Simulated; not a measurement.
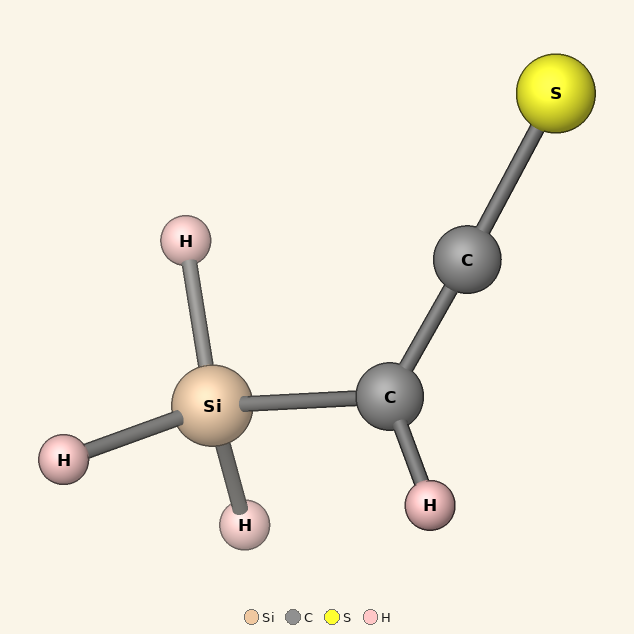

Distant atoms are faded towards the background colour. The computed structure is the end point of a PBE0-D4/def2-TZVP optimisation. No frequency run is at hand to confirm it as a minimum.

Which symmetry elements does this geometry have?

Answer. It has 1 mirror plane, so the point group is Cs. The group has 2 operations. The geometry is achiral, and symmetry allows a dipole moment.

Run time: the PBE0-D4/def2-TZVP run behind this (8 atoms in its input) took 18 s (wall time) on 2 threads of Intel Xeon 6975P-C. The host was shared, and the program was a development build.
